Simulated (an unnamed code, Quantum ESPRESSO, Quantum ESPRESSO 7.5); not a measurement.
# honeycomb ZnO, 1 layer: response to a perpendicular field

Wanted: polarisability and gap of honeycomb ZnO, 1 layer against a perpendicular field.

Main program and level: Quantum ESPRESSO 7.5; plane-wave DFT, PBE, GBRV ultrasoft pseudopotentials (geometry and cross-check by the unnamed code with PAW datasets; geometry under PBE).

### Step 1. The starting structure

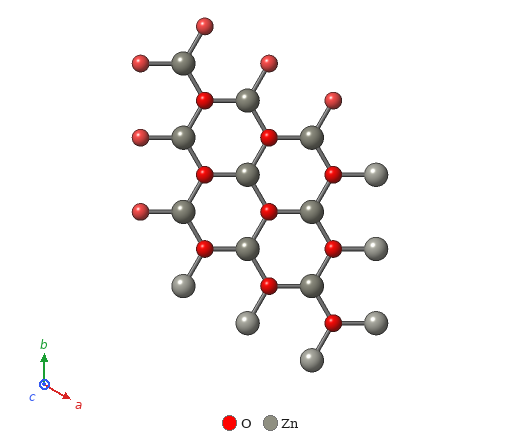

Start, viewed from above; oxygen red, zinc grey. 3×3×1 cells are drawn. Some periodic images of atoms are drawn too.

The cell holds 2 atoms: 1 O and 1 Zn. Its edges and angles: a = 3.290 Å, b = 3.290 Å, c = 17.000 Å, α = 90.0°, β = 90.0°, γ = 120.0°. It derives from ZnO. Vacuum lies along c.

This sheet is a model structure: its symmetry is held, and its stability is not tested here.

### Step 2. Geometry from the unnamed code

The geometry comes first, from a plane-wave PAW code, so that the later runs on this slab share one structure.

input.yaml

```yaml
crystal:
  lattice:
    - [3.29, 0.0, 0.0]
    - [-1.645, 2.8492235785, 0.0]
    - [0.0, 0.0, 17.0]
  atoms:
    - { symbol: O, position: [0.6666666667, 0.3333333333, 0.5] }
    - { symbol: Zn, position: [0.3333333333, 0.6666666667, 0.5] }
kpoints:
  mp_grid: { grid: [12, 12, 1] }
hamiltonian:
  xc: pbe
scf:
  occupations: { method: fermi_dirac, width: 0.05 }
  convergence: { dr2_threshold: 1.0e-08 }
efield:
  axis: 3
  dipole_correction: true
  ramp_position: 0.97
  ramp_width: 0.04
relax:
  f_tol: 0.01
  cell: { fix: [c, alpha, beta] }
output:
  write_potential: true
  write_density: true
  volumetric_format: npy
```

Started as:

```sh
> dft run input.yaml --threads 4 --pin off --max-ram 8192MiB --backend cpu --events-out ev --progress --plain --runs-dir out
```

Numbers of over 12 decimals in the logs are rounded to 6 here.

Log:

```text
Warning: relax.cell: scf.convergence.dr2_threshold = 1e-8 eV is looser than the 2e-10 eV advised for a relaxation that steers and ends on the stress (1e-10 eV for each atom of the cell: 2). What an SCF threshold leaves in a stress goes as its square root, and in the free energy as the threshold itself, and one threshold admits the most on a small cell: [figures from the program's tests cut] Set scf.convergence.dr2_threshold to 2e-10 eV or tighter. The threshold is an SCF's pass mark: one that does not reach it within its budget of iterations ends unconverged, or closes short of it on a stop that the run arms, and scf.convergence.dr2_threshold's page says what that costs each kind of run
Engine: dft, x86_64-unknown-linux-gnu
Pseudopotentials: kind: paw
Pseudopotential: O, paw, valence charge 6, recommended cutoff 420 eV (normal), O.paw
Pseudopotential: Zn, paw, valence charge 12, recommended cutoff 420 eV (normal), Zn.paw
Functional definition: PBE
  parameter kappa = 0.804
  parameter beta = 0.066725
  exchange = pbe_x(kappa = kappa, mu = beta*pi^2/3)
  correlation = pbe_c(beta = beta)
Crystal: 2 atoms, lattice volume = 159.357 Å³
Basis set: ecut = 420 eV, 3165 PW (Γ), exchange–correlation on 48×48×240 points (8 copies of the dense FFT grid, shifted against one another)
Bands: 13, of which v1, the nominal top of the filled ones, is band 9 counted from 1 (8 counted from 0)
Symmetry: 6 space group operations
k-points: 19 of 144 (time reversal used)
Non-local potential: O, projectors of the file, l = 0: 2, l = 1: 2, l = 2: 1
Non-local potential: Zn, projectors of the file, l = 0: 2, l = 1: 2, l = 2: 3, l = 3: 1
PAW form: soft (Blöchl's): semilocal exchange-correlation on the pseudo side does not see the compensation charge
PAW one-centre angular grid: O, 110 points (default); XC on 64 Gauss nodes
PAW one-centre angular grid: Zn, 590 points (default); XC on 64 Gauss nodes
Initial density: superposition of atomic densities (neutral atoms: chi_scale 0, normalization atom), corrected by the library's trained network
Initial wavefunctions: pseudopotential atomic-orbital guess
Functional: x = pbe(κ = 0.804, μ = 0.219515), c = pbe(β = 0.066725)
SCF iter   1: F=—  HF=-3886.401176 eV  |F-HF|=—  |Δ(HF+E_count)|=         —  Δρ=1.99e-3  dr2=3.02e-3  ethr=1.77e-3  p=0.000 e·Å  D=4.85e-5 V/Å  ΔV_dip=-0.00 eV  dr2_dipole=2.48e-9  V_vac-E_F(+/−)=4.50/4.50 eV  ⟨swp⟩=6.4  Hψ=1545  notcnv=0
efield: sawtooth ramp at fractional position 0.9700 (set: `efield.ramp_position`, or a place that a band, a saddle search or an elastic batch's reference lends), width 0.0400; the density the first Hamiltonian is built on has a dipole p = 0.000 e·Å; the dipole correction subtracts the counter field D = 4.85e-5 V/Å, which shifts the + side's vacuum level by -0.00 eV against the − side's; the planar-averaged density in the ramp window peaks in size at 1.2e-5 e/Å³
preconditioner: auto → none  [insulator: Δε(μ)=1.660 eV  Ē_g=11.781 eV  σ=0.050 eV  W_gap=1.00  n_scr=10 (ndim 8)  ℏωp=12.5 eV  f_vac=0.781  D(μ)=0.00/eV (n_scr^D=0)  ε∞_Penn≈2.1]
SCF iter   2: F=—  HF=-3886.402202 eV  |F-HF|=—  |Δ(HF+E_count)|=   1.03e-3  Δρ=6.85e-4  dr2=4.93e-4  ethr=1.68e-5  p=0.000 e·Å  D=1.09e-5 V/Å  ΔV_dip=-0.00 eV  dr2_dipole=3.68e-13  V_vac-E_F(+/−)=4.43/4.43 eV  ⟨swp⟩=2.0  Hψ=621  notcnv=0
SCF iter   3: F=—  HF=-3886.402332 eV  |F-HF|=—  |Δ(HF+E_count)|=   1.30e-4  Δρ=4.68e-4  dr2=2.06e-4  ethr=2.74e-6  p=0.000 e·Å  D=1.17e-5 V/Å  ΔV_dip=-0.00 eV  dr2_dipole=1.25e-10  V_vac-E_F(+/−)=4.41/4.41 eV  ⟨swp⟩=2.0  Hψ=446  notcnv=0
SCF iter   4: F=—  HF=-3886.402574 eV  |F-HF|=—  |Δ(HF+E_count)|=   2.42e-4  Δρ=2.89e-4  dr2=7.12e-5  ethr=1.14e-6  p=0.000 e·Å  D=5.29e-6 V/Å  ΔV_dip=-0.00 eV  dr2_dipole=7.55e-11  V_vac-E_F(+/−)=4.40/4.40 eV  ⟨swp⟩=2.3  Hψ=431  notcnv=0
SCF iter   5: F=—  HF=-3886.402658 eV  |F-HF|=—  |Δ(HF+E_count)|=   8.44e-5  Δρ=7.03e-5  dr2=5.24e-6  ethr=3.96e-7  p=-0.000 e·Å  D=-4.80e-7 V/Å  ΔV_dip=0.00 eV  dr2_dipole=7.32e-12  V_vac-E_F(+/−)=4.39/4.39 eV  ⟨swp⟩=2.9  Hψ=461  notcnv=0
SCF iter   6: F=—  HF=-3886.402657 eV  |F-HF|=—  |Δ(HF+E_count)|=   1.39e-6  Δρ=8.39e-6  dr2=8.17e-8  ethr=2.91e-8  p=-0.000 e·Å  D=-3.08e-6 V/Å  ΔV_dip=0.00 eV  dr2_dipole=7.01e-13  V_vac-E_F(+/−)=4.38/4.38 eV  ⟨swp⟩=2.0  Hψ=457  notcnv=0
SCF iter   7: F=-3886.402658 eV  HF=-3886.402658 eV  |F-HF|=7.42e-9  |Δ(HF+E_count)|=   8.21e-7  Δρ=2.08e-6  dr2=4.96e-9  ethr=5.56e-11  p=-0.000 e·Å  D=-1.99e-6 V/Å  ΔV_dip=0.00 eV  dr2_dipole=2.31e-12  V_vac-E_F(+/−)=4.38/4.38 eV  ⟨swp⟩=8.0  Hψ=1487  notcnv=0
SCF 1 converged in 7 iterations: F = -3886.402658 eV  dr2 = 4.96e-9
  greatest PAW one-centre occupation: 0.988 electrons in one spin orbital (limit 2), on the Zn atom at site 1 (counted from 0), in its partial waves of l = 2
relax step   1: F+E_penalty+E_count = -3886.40265785 eV  Δ(F+E_penalty+E_count) = +0.000e0 eV  max|allowed force component| = 2.590e-6 eV/Å  Δτ_max = 0.0000 Å  P = -0.212 GPa  Ω = 159.357 Å³  fix = [c, alpha, beta]  reactions: c +0.000 GPa  (7 SCF iters, accepted)
Crystal: 2 atoms, lattice volume = 158.836 Å³
Initial density: handed on by an earlier stage of this run
Initial wavefunctions: those handed on with the density
iter 1 solved again at ethr=7.73e-7 eV; its pass at ethr=3.10e-3 eV (dr2=1.39e-4 eV) is discarded
SCF iter   1: F=—  HF=-3886.403809 eV  |F-HF|=—  |Δ(HF+E_count)|=         —  Δρ=2.88e-4  dr2=1.34e-4  ethr=7.73e-7  p=-0.000 e·Å  D=-2.00e-6 V/Å  ΔV_dip=0.00 eV  dr2_dipole=3.81e-12  V_vac-E_F(+/−)=4.38/4.38 eV  ⟨swp⟩=2.2  Hψ=1540  notcnv=0
efield: sawtooth ramp at fractional position 0.9700 (set: `efield.ramp_position`, or a place that a band, a saddle search or an elastic batch's reference lends), width 0.0400; the density the first Hamiltonian is built on has a dipole p = -0.000 e·Å; the dipole correction subtracts the counter field D = -2.00e-6 V/Å, which shifts the + side's vacuum level by +0.00 eV against the − side's; the planar-averaged density in the ramp window peaks in size at 4.0e-6 e/Å³
preconditioner: auto → none  [insulator: Δε(μ)=1.663 eV  Ē_g=11.956 eV  σ=0.050 eV  W_gap=1.00  n_scr=10 (ndim 8)  ℏωp=12.5 eV  f_vac=0.776  D(μ)=0.00/eV (n_scr^D=0)  ε∞_Penn≈2.1]
SCF iter   2: F=—  HF=-3886.403797 eV  |F-HF|=—  |Δ(HF+E_count)|=   1.21e-5  Δρ=2.65e-4  dr2=8.81e-5  ethr=7.47e-7  p=-0.000 e·Å  D=-3.48e-6 V/Å  ΔV_dip=0.00 eV  dr2_dipole=7.65e-13  V_vac-E_F(+/−)=4.36/4.36 eV  ⟨swp⟩=2.0  Hψ=418  notcnv=0
[...]
efield: sawtooth ramp at fractional position 0.9700 (set: `efield.ramp_position`, or a place that a band, a saddle search or an elastic batch's reference lends), width 0.0400; the density the first Hamiltonian is built on has a dipole p = -0.000 e·Å; the dipole correction subtracts the counter field D = -3.07e-6 V/Å, which shifts the + side's vacuum level by +0.00 eV against the − side's; the planar-averaged density in the ramp window peaks in size at 4.0e-6 e/Å³
preconditioner: auto → none  [insulator: Δε(μ)=1.667 eV  Ē_g=11.978 eV  σ=0.050 eV  W_gap=1.00  n_scr=10 (ndim 8)  ℏωp=12.5 eV  f_vac=0.776  D(μ)=0.00/eV (n_scr^D=0)  ε∞_Penn≈2.1]
SCF iter   2: F=—  HF=-3886.404581 eV  |F-HF|=—  |Δ(HF+E_count)|=   2.02e-5  Δρ=3.44e-4  dr2=1.48e-4  ethr=1.26e-6  p=-0.000 e·Å  D=-2.02e-6 V/Å  ΔV_dip=0.00 eV  dr2_dipole=3.88e-13  V_vac-E_F(+/−)=4.33/4.33 eV  ⟨swp⟩=2.0  Hψ=418  notcnv=0
SCF iter   3: F=—  HF=-3886.404546 eV  |F-HF|=—  |Δ(HF+E_count)|=   3.53e-5  Δρ=5.33e-5  dr2=2.12e-6  ethr=8.20e-7  p=-0.000 e·Å  D=-2.33e-6 V/Å  ΔV_dip=0.00 eV  dr2_dipole=5.81e-16  V_vac-E_F(+/−)=4.34/4.34 eV  ⟨swp⟩=2.4  Hψ=375  notcnv=0
SCF iter   4: F=—  HF=-3886.404554 eV  |F-HF|=—  |Δ(HF+E_count)|=   8.20e-6  Δρ=2.30e-5  dr2=5.04e-7  ethr=1.18e-8  p=-0.000 e·Å  D=-2.47e-6 V/Å  ΔV_dip=0.00 eV  dr2_dipole=1.08e-13  V_vac-E_F(+/−)=4.34/4.34 eV  ⟨swp⟩=2.1  Hψ=408  notcnv=0
SCF iter   5: F=-3886.404554 eV  HF=-3886.404554 eV  |F-HF|=3.49e-9  |Δ(HF+E_count)|=   3.18e-7  Δρ=2.88e-6  dr2=8.25e-9  ethr=5.56e-11  p=-0.000 e·Å  D=-2.31e-6 V/Å  ΔV_dip=0.00 eV  dr2_dipole=2.10e-16  V_vac-E_F(+/−)=4.34/4.34 eV  ⟨swp⟩=6.9  Hψ=1642  notcnv=0
SCF 3 converged in 5 iterations: F = -3886.404554 eV  dr2 = 8.25e-9
relax step   3: F+E_penalty+E_count = -3886.40455386 eV  Δ(F+E_penalty+E_count) = -7.743e-4 eV  max|allowed force component| = 2.904e-6 eV/Å  Δτ_max = 0.0000 Å  P = +0.004 GPa  Ω = 158.164 Å³  energy of the carried Pulay correction = +7.127e-4 eV  fix = [c, alpha, beta]  reactions: c +0.004 GPa  (5 SCF iters, accepted)
Initial wavefunctions: pseudopotential atomic-orbital guess (no wavefunctions were taken with the density)
iter 1 solved again at ethr=2.27e-7 eV; its pass at ethr=3.10e-3 eV (dr2=4.08e-5 eV) is discarded
SCF iter   1: F=—  HF=-3886.403895 eV  |F-HF|=—  |Δ(HF+E_count)|=         —  Δρ=2.40e-5  dr2=1.64e-7  ethr=2.27e-7  p=-0.000 e·Å  D=-2.31e-6 V/Å  ΔV_dip=0.00 eV  dr2_dipole=5.04e-15  V_vac-E_F(+/−)=4.34/4.34 eV  ⟨swp⟩=3.2  Hψ=2240  notcnv=0
efield: sawtooth ramp at fractional position 0.9700 (set: `efield.ramp_position`, or a place that a band, a saddle search or an elastic batch's reference lends), width 0.0400; the density the first Hamiltonian is built on has a dipole p = -0.000 e·Å; the dipole correction subtracts the counter field D = -2.31e-6 V/Å, which shifts the + side's vacuum level by +0.00 eV against the − side's; the planar-averaged density in the ramp window peaks in size at 4.0e-6 e/Å³
preconditioner: auto → none  [insulator: Δε(μ)=1.656 eV  Ē_g=11.966 eV  σ=0.050 eV  W_gap=1.00  n_scr=10 (ndim 8)  ℏωp=12.5 eV  f_vac=0.776  D(μ)=0.00/eV (n_scr^D=0)  ε∞_Penn≈2.1]
SCF iter   2: F=—  HF=-3886.403901 eV  |F-HF|=—  |Δ(HF+E_count)|=   6.15e-6  Δρ=1.37e-5  dr2=1.40e-7  ethr=9.09e-10  p=-0.000 e·Å  D=-2.26e-6 V/Å  ΔV_dip=0.00 eV  dr2_dipole=4.44e-15  V_vac-E_F(+/−)=4.34/4.34 eV  ⟨swp⟩=2.0  Hψ=418  notcnv=0
SCF iter   3: F=—  HF=-3886.403901 eV  |F-HF|=—  |Δ(HF+E_count)|=   5.22e-8  Δρ=9.19e-6  dr2=8.36e-8  ethr=7.75e-10  p=-0.000 e·Å  D=-2.31e-6 V/Å  ΔV_dip=0.00 eV  dr2_dipole=3.99e-15  V_vac-E_F(+/−)=4.34/4.34 eV  ⟨swp⟩=2.0  Hψ=418  notcnv=0
SCF iter   4: F=-3886.403901 eV  HF=-3886.403901 eV  |F-HF|=4.96e-10  |Δ(HF+E_count)|=   1.08e-8  Δρ=8.18e-7  dr2=2.91e-10  ethr=5.56e-11  p=-0.000 e·Å  D=-2.29e-6 V/Å  ΔV_dip=0.00 eV  dr2_dipole=4.47e-16  V_vac-E_F(+/−)=4.34/4.34 eV  ⟨swp⟩=6.7  Hψ=1658  notcnv=0
SCF 4 converged in 4 iterations: F = -3886.403901 eV  dr2 = 2.91e-10
relax step   4: F+E_penalty+E_count = -3886.40390100 eV  Δ(F+E_penalty+E_count) = +6.529e-4 eV  max|allowed force component| = 2.841e-6 eV/Å  Δτ_max = 0.0000 Å  P = -0.004 GPa  Ω = 158.164 Å³  fix = [c, alpha, beta]  reactions: c +0.000 GPa  stress off target by 5.42e-3 GPa on what of the cell is left free  SCF on the basis re-selected at this cell (its energy is not comparable with the rows above)  (4 SCF iters)
basis re-selected at this cell: Δ(F+E_penalty+E_count) = +6.529e-4 eV, ΔP = -0.007 GPa vs the last step (what re-selecting the basis moved, of the pressure what is left beyond the Pulay correction that the steps carried, after the strain that the cell walked since its last selection, with what the two solves' SCF thresholds leave and, on support functions, any second-order correction that the steps lacked; it is no m [...]
WARN: The output density's exchange-correlation potential varies sharply where the density is thin. Do not read a vacuum level from v_tot or v_xc, or from such a field of the output density. On a cell that repeats whose density bears no net charge and no dipole along the vacuum's axis use v_es (v_loc + v_h of the components); under efield.dipole_correction with no amplitude use v_es + v_field, which holds any externa [...]
SCF converged after 4 iterations
Free energy (F): -3886.403901 eV
Harris-Foulkes:  -3886.403901 eV  (|F-HF|=4.96e-10)
Internal energy: -3886.403901 eV  (E = F + TS)
E sigma→0 (E₀):  -3886.403901 eV
Fermi energy:    -2.476807 eV
Dipole field:    D = -0.000002 V/Å  (p = -0.000002 e·Å, saw-weighted, corrected)
Work function:   Φ+ = 4.3372 eV   Φ− = 4.3372 eV
Levels:          The Fermi level and band energies are counted from a zero that moves with the ramp; work functions are not
--- Per-component energies (eV) ---
  E_band       = -157.914882
  E_kinetic    = 304.160998
  E_local      = -9389.610831  (includes V_loc(G=0)·N_el)
  E_nonlocal   = 665.903991
  E_hartree    = 4421.092366
  E_xc         = -209.286440
  E_vxc        = -143.845765  (∫ρ·V_xc dr)
  E_paw        = -1988.489549  (= ΣΔE_a)
  E_vpaw       = -436.709839  (= ΣTr[D̂ρ^β])
  E_aug_tail   = 0.002109  (compensation charges beyond the density's cutoff)
  E_efield     = 0.000000  (sawtooth field / dipole correction)
  E_vefield    = 0.000007  (∫n·V_field dr)
  E_ewald      = 2309.823455
  E_smearing   = -0.000000  (= −TS)
  E_closure    = -0.000000  (closes the sum)
  Σ components = -3886.403901   (vs F -3886.403901, Δ=0.00e0)
--- Forces (eV/Å), atoms counted from 1 ---
  atom   1  O      0.00000000     0.00000000     0.00000282
  atom   2  Zn     0.00000000     0.00000000    -0.00000286
  max |Σ_I F_I| component: 3.99e-8 eV/Å
--- Stress (GPa, compression-positive) ---
       -0.005422       0.000000       0.000000
        0.000000      -0.005422       0.000000
        0.000000       0.000000       0.000117
  P = ⅓ Tr σ = -0.0036 GPa (-0.036 kbar)
--- Band table (eV; the first three rows and the last of 19) ---
  k-point 0: bands = [... 5 lower, -8.0957, -5.8721, -3.3285, -3.3285, -1.6721, 1.1299, 1.7466, 2.7139]
  k-point 1: bands = [... 5 lower, -8.0984, -5.7549, -3.7282, -3.4476, -1.2766, 1.2155, 1.8856, 2.8571]
  k-point 2: bands = [... 5 lower, -8.0975, -5.4492, -4.5032, -3.7728, -0.5060, 1.4605, 2.2964, 3.2794]
  k-point 18: bands = [... 5 lower, -7.4490, -7.0717, -6.9910, -4.0673, 3.4850, 3.9493, 5.6149, 6.2765]
--- Relaxed structure (3 steps of the walk, 3 accepted, 1 SCFs on fresh bases) ---
  F+E_penalty+E_count = -3886.40390100 eV   max|allowed force component| = 2.841e-6 eV/Å   (the final SCF, on the basis selected at the relaxed cell)
  cell:  # Å, volume = 158.1635 Å³
    - [3.277656, -9.136295797768123e-19, 0]
    - [-1.638828, 2.838533, 0]
    - [0, 0, 17.0]
  atoms:
    - { symbol: O, position: [0.666667, 0.333333, 0.500000] }
    - { symbol: Zn, position: [0.333333, 0.666667, 0.500000] }
```

Run time: 4.7 s. Hardware: 4 threads of Intel Xeon Platinum 8375C at 2.90GHz (Ice Lake), shared host; peak memory 0.5 GiB; 13 s of CPU time.

Relaxation path:

```csv
step,energy less that of the first step (eV),largest force component (eV/Å),pressure (GPa),volume (Å³)
1,0.0000,0.0000,-0.21,159.36
2,-0.0011,0.0000,-0.12,158.84
3,-0.0019,0.0000,0.00,158.16
4*,-0.0012,0.0000,0.00,158.16
```

Relaxation steps marked * repeat the geometry before them on a plane-wave basis chosen anew for their cell, so energy and pressure can jump there.

Forces are held to the 6 operations that the run works with; a distortion that breaks them can't arise in this run.

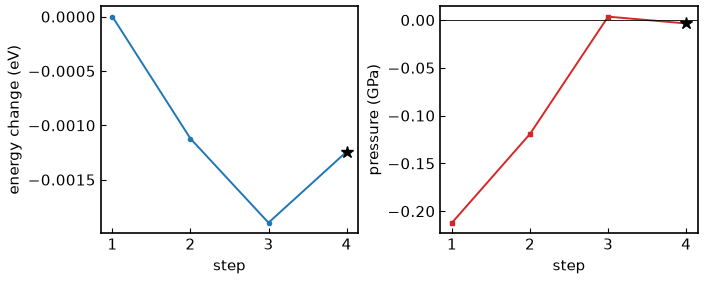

Energy and pressure along the relaxation. Stars mark steps on a basis chosen anew.

```csv
cell as run,before,after,change
a (Å),3.290,3.278,-0.4 %
b (Å),3.290,3.278,-0.4 %
```

The relaxed structure:

```
O Zn
1.0
     3.27766    0.00000    0.00000
    -1.63883    2.83853    0.00000
     0.00000    0.00000   17.00000
O Zn
1 1
Direct
  0.66667 0.33333 0.50000
  0.33333 0.66667 0.50000
```

Read from the output:

| Property | Result |
| --- | --- |
| free energy | -3886.4039 eV |
| Fermi energy | -2.477 eV |
| gap by band count | 1.656 eV |
| symmetry operations | 6 |
| dipole along the normal | -1.98e-6 e·Å |
| vacuum level at the upper face over a Fermi level inside the gap | 4.337 eV |
| vacuum level at the lower face over a Fermi level inside the gap | 4.337 eV |

(Part 1 of 5 ends here.)

[Logs are printed without paths, hosts, clocks, repeated set-up lines and the standing remarks that a program may print on its own settings, such as how far it seeks lower states.]

[Hosts, paths, dates, database ids (printed as entryN), source tags and the programs' standing remarks are cut or masked in the printed files.]

[Maps of the electrostatic potential energy from the unnamed code leave out the sawtooth potential of an applied field or a dipole correction, so their vacuum need not be flat; planar profiles and work functions include it.]
